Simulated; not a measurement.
# Electron bands of honeycomb SiC bilayer

Honeycomb SiC bilayer; a = 3.145 Å in the plane. The bands below were computed with PBE (a plane-wave cutoff of 420 eV and 18 × 18 × 1 k-points). Zero is the top of the valence band.

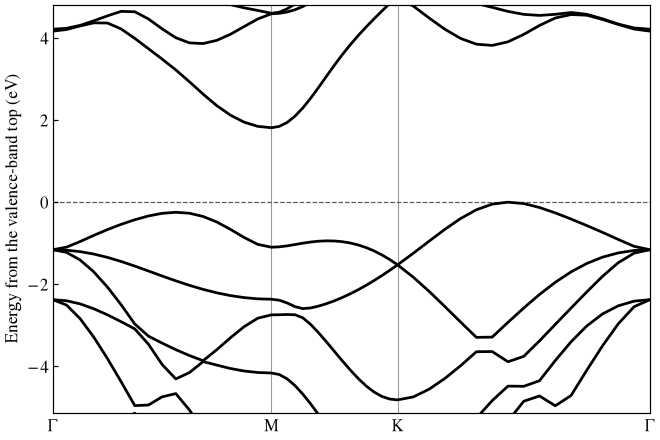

Along this path the valence-band top lies between K and Γ (about 44 % of the way from K) and the conduction-band bottom at M. That makes an indirect gap of 1.81 eV. Vertical transitions start at 2.78 eV, between M and Γ (about 19 % of the way from M). Gaps from PBE tend to fall short of measured ones, often by a third or more.

| point | highest filled (eV) | lowest empty (eV) | difference (eV) |
| --- | --- | --- | --- |
| Γ | −1.16 | 4.17 | 5.32 |
| M | −1.10 | 1.81 | 2.91 |
| K | −1.53 | 4.98 | 6.51 |

Some of these levels lie outside the frame of the plot.

Measured cost: 20 s on 2 threads of Intel Xeon at 2.50GHz (Skylake/Cascade Lake), shared host (SCF, bands and DOS, PBE-D3(BJ), SiC, 4 atoms, k-mesh 18×18×1, cutoff 420 eV).
